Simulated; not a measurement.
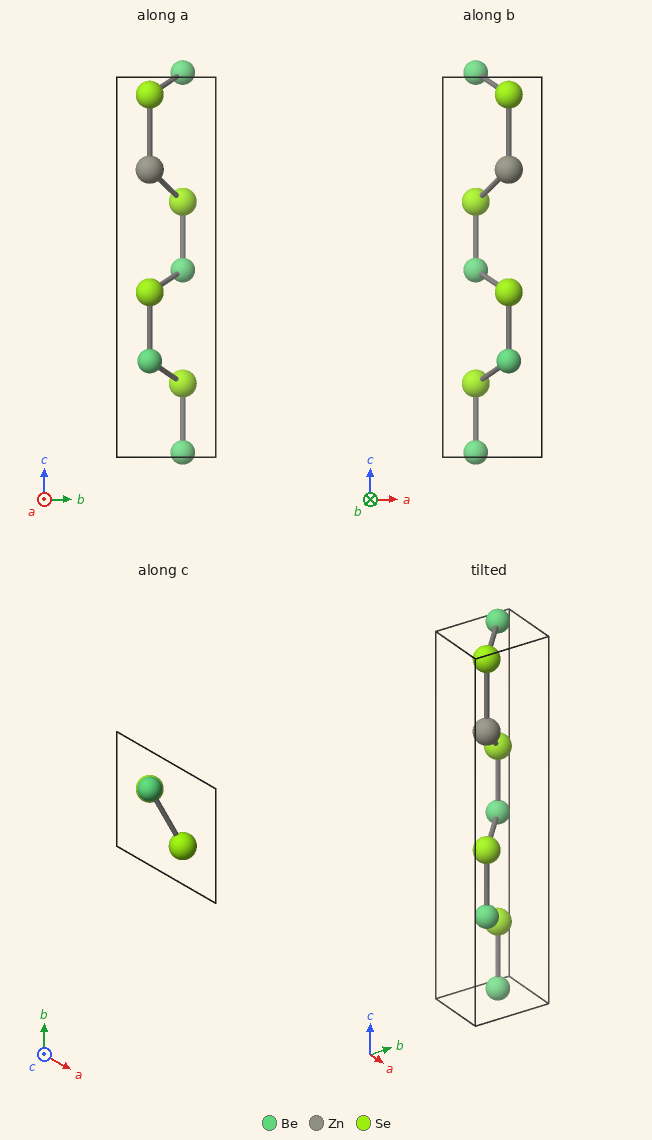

Ball-and-stick drawing of the structure, looking along the a axis, along the b axis, along the c axis and slightly off an axis. The frame is the conventional unit cell; atoms at its boundary are shown with their periodic copies.

Lattice parameters: a = 3.7076 Å, b = 3.7076 Å, c = 12.2985 Å, α = 90.000°, β = 90.000°, γ = 120.000°.

Convert the drawing into a CIF with its space group and independent sites, with free fractional coordinates to two decimals.

```cif
data_structure
_symmetry_space_group_name_H-M 'P 3 m 1'
_symmetry_Int_Tables_number 156
_cell_length_a 3.7076
_cell_length_b 3.7076
_cell_length_c 12.2985
_cell_angle_alpha 90.000
_cell_angle_beta 90.000
_cell_angle_gamma 120.000
_cell_volume 146.41
loop_
_atom_site_label
_atom_site_type_symbol
_atom_site_symmetry_multiplicity
_atom_site_Wyckoff_symbol
_atom_site_fract_x
_atom_site_fract_y
_atom_site_fract_z
_atom_site_occupancy
Be1 Be 1 b 0.3333 0.6667 0.01 1
Be2 Be 1 b 0.3333 0.6667 0.49 1
Be3 Be 1 c 0.6667 0.3333 0.25 1
Zn1 Zn 1 c 0.6667 0.3333 0.76 1
Se1 Se 1 b 0.3333 0.6667 0.19 1
Se2 Se 1 b 0.3333 0.6667 0.67 1
Se3 Se 1 c 0.6667 0.3333 0.43 1
Se4 Se 1 c 0.6667 0.3333 0.95 1
```

The initial geometry was a structure type filled with these elements by a generator (whether the compound takes this form wasn't checked). It was relaxed at fixed volume with the program, DFT PBE, scalar-relativistic, plane waves, PAW.

Time and hardware: the PBE fixed-volume relaxation behind this (8 atoms in its input) needed 19 s (wall time) on one thread of Intel Xeon 6975P-C (Granite Rapids), with a peak memory of 0.44 GiB. Launch command: `dft run input.yaml --threads 1 --pin off --max-ram 2560MiB --backend cpu --events-out ev --progress --plain --runs-dir out`. The host was shared, and the program was a development build.
